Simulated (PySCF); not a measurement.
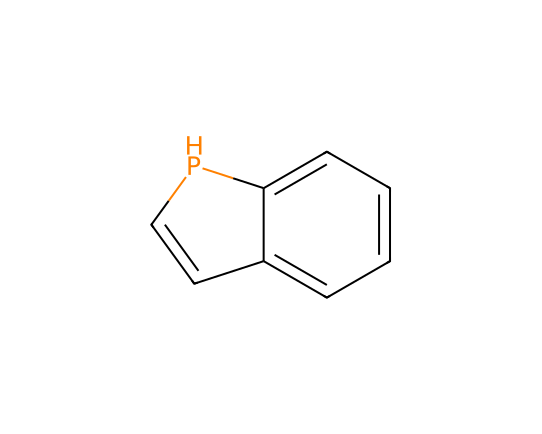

The geometry was computed by an optimisation with GFN2-xTB. No frequency run is at hand to confirm it as a minimum. Method: PBE0/pcSseg-1, gas phase (PySCF 2.14.0).

Question: Estimate the LUMO energy (Kohn–Sham orbital).

Answer: −1.18 eV.

Question: What is the HOMO energy (Kohn–Sham orbital)?

Answer: −6.61 eV.

Question: What is the dipole moment?

Answer: 0.95 D.

The geometry is semi-empirical. Around P such bond lengths and angles can be off by a tenth of an ångström or more and by several degrees, and values that hang on the shape move with them.

Timing: the PBE0/pcSseg-1 NMR shielding run behind this (16 atoms in its input) needed 58 s of wall time on one thread of Intel Xeon Platinum 8488C, with a peak memory of 0.86 GiB. The host was shared with other jobs, which can slow a run.
